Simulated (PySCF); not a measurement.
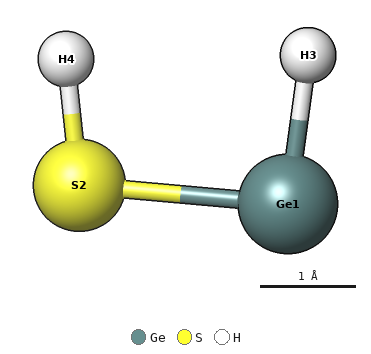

**Figure 1.** The input geometry (ball-and-stick view, seen at a tilt; atoms are numbered from 1 in the order of the input). Sticks mark near contacts. Bond lengths as drawn: Ge–H 1.59 Å, Ge–S 2.23 Å and H–S 1.34 Å.

# Run report: GeH2S, geometry relaxation

System: GeH2S.
Method: RKS PBE0-D4/def2-TZVP, density fitting (PySCF 2.14.0).

**Input**
```python
import json, numpy as np
from pyscf import gto, scf, dft, mp, cc
EV, BOHR = 27.211386245988, 0.529177210903
mol = gto.M(atom="""
Ge -0.801297 1.117102 -0.021276
S 1.300508 1.203223 0.720140
H -1.210126 -0.076677 0.953437
H 1.268573 0.220568 1.634195
""", basis="def2-tzvp", charge=0, spin=0, max_memory=7225, verbose=0)
def mean_field(mol, dm=None):
    mf = dft.RKS(mol, xc="pbe0").density_fit()
    mf.conv_tol = 1e-9; mf.grids.level = 4
    mf.kernel(dm0=dm)
    if not mf.converged: mf = mf.newton().run(mf.mo_coeff, mf.mo_occ)
    assert mf.converged
    return mf
def d4(mol):
    from pyscf.dispersion.dftd4 import DFTD4Dispersion
    real = gto.M(atom=[(mol.atom_pure_symbol(i), mol.atom_coord(i)) for i in range(4)], unit='B', charge=mol.charge, spin=None, basis='def2-svp', verbose=0)
    r = DFTD4Dispersion(real, xc="pbe0", atm=True).get_dispersion(grad=True); return r["energy"], r["gradient"]
def energy_and_gradient(mol, dm=None):
    mf = mean_field(mol, dm); e, g = d4(mol)
    return mf, (mf.e_tot + e) * EV, (mf.nuc_grad_method().kernel()[:4] + g) * EV / BOHR
out = {}
# rational-function steps on a BFGS-updated Hessian; the first Hessian (eV/A^2) comes from GFN2-xTB
H = np.load("h0.npy"); x = mol.atom_coords(unit="A").ravel(); dm = old = None; trust = 0.2; steps = []
for it in range(90):
    mol.set_geom_(x.reshape(-1, 3), unit="A"); mf, e, g = energy_and_gradient(mol, dm); g = g.ravel(); dm = mf.make_rdm1()
    print(f"relax step {it + 1}: E = {e:.6f} eV, largest force component {abs(g).max():.4f} eV/A", flush=True); steps.append([e, x.reshape(-1, 3).tolist(), (-g).reshape(-1, 3).tolist()])
    if abs(g).max() < 0.008: out['converged'] = True; break
    if old is not None:
        s, z = x - old[0], g - old[1]
        if s @ z > 1e-8: H = H + np.outer(z, z) / (s @ z) - np.outer(H @ s, H @ s) / (s @ H @ s)
        trust = max(0.03, trust / 2) if e > old[2] + 1e-4 else min(0.35, trust * 1.3)
    w, V = np.linalg.eigh(H); w = np.maximum(abs(w), 0.08); f = V.T @ g; M = np.diag(np.append(w, 0.0)); M[-1, :-1] = M[:-1, -1] = f
    dx = V @ (-f / (w - np.linalg.eigvalsh(M)[0])); big = np.linalg.norm(dx.reshape(-1, 3), axis=1).max(); dx *= min(1, trust / big)
    old = (x, g, e); x = x + dx
out.update(energy=e, forces=steps[-1][2], positions=steps[-1][1], steps=steps)
out['s2'] = mf.spin_square()[0]; out['nelec'] = mol.nelec
print(f"Total energy {out['energy']:.6f} eV, <S^2> {out['s2']:.4f}")
json.dump(out, open("out.json", "w"), default=float)
```

Run on 4 threads of Intel Xeon, 63 GiB of memory available, shared host.

Launch command:
```bash
OMP_NUM_THREADS=4 python run.py
```

**Output**
```
relax step 1: E = -67375.614232 eV, largest force component 0.0668 eV/A
relax step 2: E = -67375.614433 eV, largest force component 0.0056 eV/A
Total energy -67375.614433 eV, <S^2> 0.0000
```

**Trajectory as extended XYZ (Å, eV, eV/Å), 2 frames, from step=1 to step=2**
```
4
Properties=species:S:1:pos:R:3:forces:R:3 step=1 energy=-67375.61423
Ge   -0.8013    1.1171   -0.0213    0.0570   0.0141   0.0130
S     1.3005    1.2032    0.7201   -0.0668  -0.0150  -0.0169
H    -1.2101   -0.0767    0.9534    0.0103  -0.0050   0.0052
H     1.2686    0.2206    1.6342   -0.0006   0.0057  -0.0014
4
Properties=species:S:1:pos:R:3:forces:R:3 step=2 energy=-67375.61443
Ge   -0.8008    1.1192   -0.0198   -0.0022  -0.0043  -0.0018
S     1.2972    1.1994    0.7169    0.0048   0.0056   0.0022
H    -1.2047   -0.0779    0.9533   -0.0027   0.0022   0.0011
H     1.2649    0.2217    1.6358    0.0000  -0.0036  -0.0016
```

**Key numbers**

```tsv
quantity	value
outcome	converged
total energy	−67375.6144 eV
largest force (length of the vector) at the end	0.008 eV/Å
wall time	6.4 s (CPU time 19 s)
peak memory	0.95 GiB
```
